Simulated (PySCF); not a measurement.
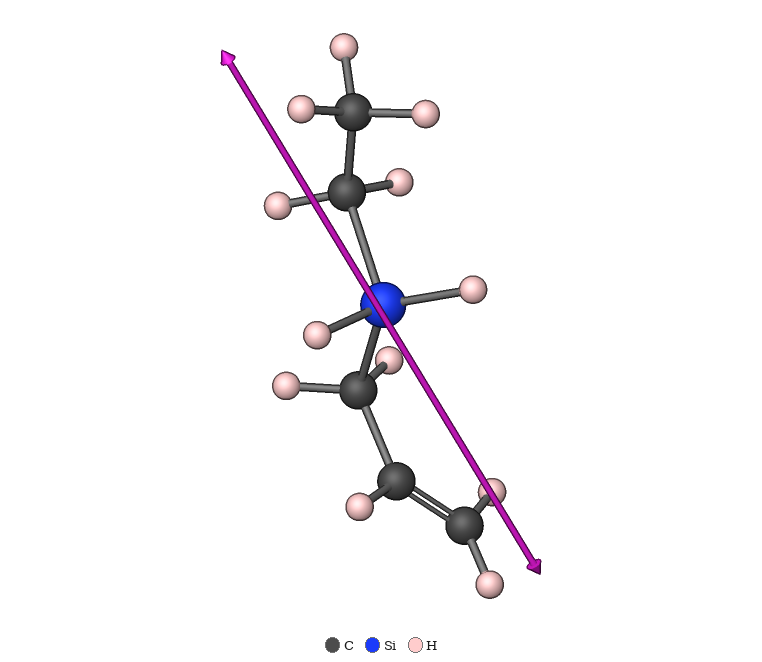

The double arrow shows the direction of the transition dipole to excited singlet state 1 (its length means nothing). Geometry: a distorted geometry made from a computed GFN2-xTB structure, not a minimum. Level of theory: TDDFT CAM-B3LYP/def2-SVPD, vertical, gas phase, core orbitals frozen in the response (PySCF 2.14.0).

Where does the transition lie, and how strong is it?

Answer. 6.44 eV (193 nm), oscillator strength 0.057, mainly HOMO → LUMO+1 (weight 0.89); transition dipole 1.52 D.

Cost: the TDDFT CAM-B3LYP/def2-SVPD run behind this (18 atoms in its input) needed 69 s of wall time on one thread (processor not recorded).
